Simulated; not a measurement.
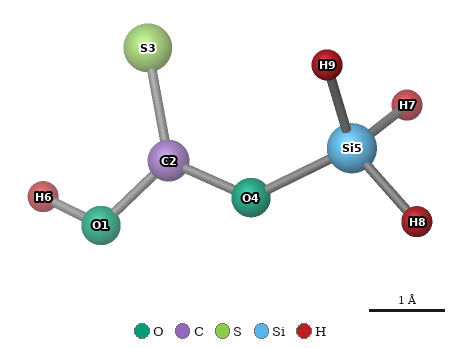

This is the input geometry for a relaxation of CH₄O₂SSi (coarse preliminary run). Style: ball-and-stick. Shown at a tilt.

The start comes from a force field.

These are results of an electronic-structure code, RKS PBE-D4/def2-SVP, not measurements.

The input:
```yaml
crystal:
  periodic: [false, false, false]
  atoms:
    - {symbol: O, position_ang: [-1.867100, 1.259100, 0.338000]}
    - {symbol: C, position_ang: [-0.731200, 0.702800, 0.512800]}
    - {symbol: S, position_ang: [0.053600, 1.002600, 1.901900]}
    - {symbol: O, position_ang: [-0.325200, -0.057400, -0.536900]}
    - {symbol: Si, position_ang: [0.946300, -1.002900, -0.792000]}
    - {symbol: H, position_ang: [-2.106000, 1.864500, 1.105100]}
    - {symbol: H, position_ang: [2.186900, -0.143400, -0.766000]}
    - {symbol: H, position_ang: [0.885300, -1.651300, -2.099800]}
    - {symbol: H, position_ang: [1.045900, -2.020300, 0.319800]}
basis:
  gaussian: {orbitals: def2-SVP}
hamiltonian: {xc: pbe, dispersion: d4}
relax: {f_tol: 0.03, max_steps: 200}
```

Run as
```bash
dft run in.yaml --threads 4 --pin off --events-out ev --progress --plain --max-ram 10444MiB
```

Predict the outcome.

The energy falls by 0.627 eV in 9 geometry steps. The largest force component goes from 3.7 to 0.029 eV/Å. The atom that moves furthest after the best rigid fit is S3 (0.31 Å). Largest moves by element: S 0.31 Å, O 0.20 Å, H 0.14 Å, Si 0.11 Å, C 0.08 Å. Among the contacts that change: S3–Si5 3.475 → 3.120 Å, O4–Si5 1.605 → 1.744 Å, O1–C2 1.277 → 1.338 Å, C2–S3 1.623 → 1.664 Å. Among the angles between lasting bonds that change: C2–O4–Si5 133.6° → 118.6°, O4–Si5–H8 111.8° → 100.4°, O1–C2–S3 117.8° → 124.7°.

The structure at the end:

```xyz
9

O    -1.9225    1.3044    0.3042
C    -0.7461    0.6815    0.4358
S     0.2537    0.8135    1.7596
O    -0.4939   -0.0537   -0.6380
Si    0.9920   -0.9652   -0.6947
H    -2.0400    1.8263    1.1258
H     2.1701   -0.0445   -0.6680
H     0.8582   -1.6191   -2.0364
H     1.0171   -1.9894    0.3947
```

After the run, drawn alike:

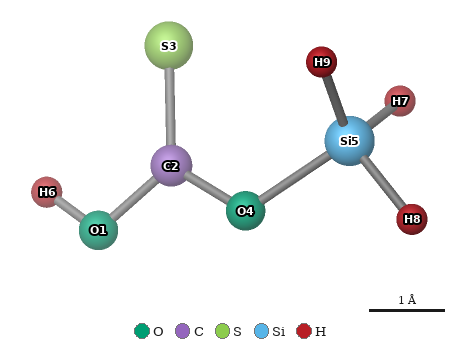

Run time: the run behind this (9 atoms in its input) needed 14 s (wall time) on 4 threads of Arm Neoverse V1. The host was shared, so the time is rough. The program was a development build.
